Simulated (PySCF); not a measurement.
**C₃H₉NP₂Si: density, localisation and related maps**

The calculation's input:

```
{"job": {"kind": "uv", "xc": "B3LYP", "basis": "def2-SVPD", "nstates": 8, "ntriplets": 3}, "charge": 0, "multiplicity": 1}
N     -0.421010     1.915658    -2.035625
C     -0.336882     1.828492    -0.897033
C     -0.235310     1.648009     0.516353
P     -0.381034    -0.163426     0.995277
Si    -2.141137    -0.793848    -0.257994
C      0.988847    -0.843171    -0.068868
P      2.609368    -0.273459     0.659896
H     -1.032990     2.194656     1.027975
H      0.735838     2.011476     0.870972
H     -2.434488    -2.157189     0.183912
H     -3.233599     0.115179     0.085195
H     -1.883825    -0.778539    -1.696299
H      0.905736    -0.480862    -1.098179
H      0.925005    -1.933986    -0.062907
H      2.527784    -1.084995     1.788692
H      3.400098    -1.195053    -0.022778
```

Command:

```sh
OMP_NUM_THREADS=1 python probes_run.py task.json out
```

Geometry: GFN2-xTB.

Theory: B3LYP/def2-SVPD, SCF density, gas phase in PySCF 2.14.0.

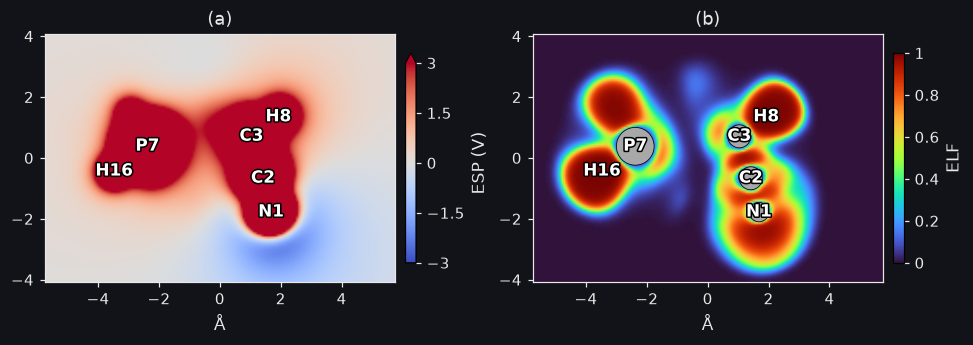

Figure 1. (a) molecular electrostatic potential; (b) ELF on the plane of atoms C2, C3 and H8. Grey discs cover the atomic cores in the ELF map.

### What do the fields say about this system?

The section cuts through N, C, P and H sites.
C–N (1.15 Å): the ELF peaks at about 0.90 between the atoms (a multiple bond).
C–C (1.43 Å): the ELF peaks at about 0.95 between the atoms (a covalent bond).
C–H (1.09 Å): the ELF climbs to about 1 towards the hydrogen, as it does in any bond to H; an ordinary covalent bond to hydrogen.
P–H (1.39 Å): the ELF climbs to about 1 towards the hydrogen.
The ELF also peaks beside N1, away from the bonds: lone-pair regions.
In this plane, outside the dense part of the molecule, the potential is most negative (−2.2 V) near N1.

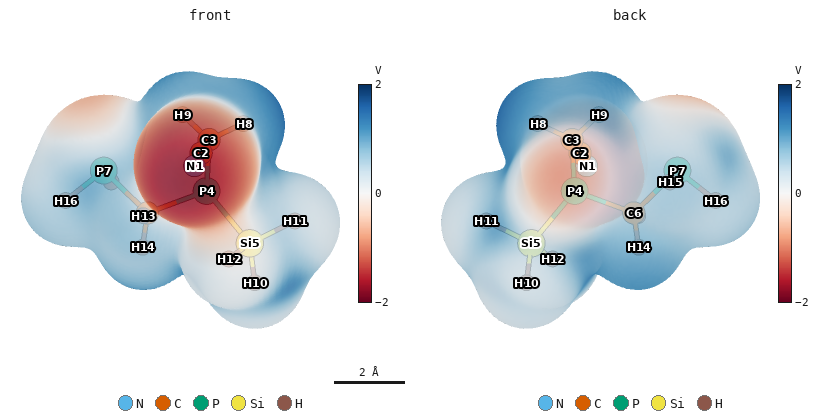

Figure 2. The electrostatic potential painted on the density surface at 0.002 e/bohr³, seen from the front and from behind; the colour scale runs from red (negative) to blue (positive).

### Where is the surface potential most negative and most positive?

The most negative region (about −1.8 V, or −42 kcal/mol for a unit charge) lies over N1, the most positive (about +1.5 V, or +35 kcal/mol for a unit charge) over H8. N1 is a likely acceptor of a hydrogen bond.

Run time: the TDDFT B3LYP/def2-SVPD run behind this (16 atoms in its input) took 2.1 min of wall time on one thread (processor not recorded).
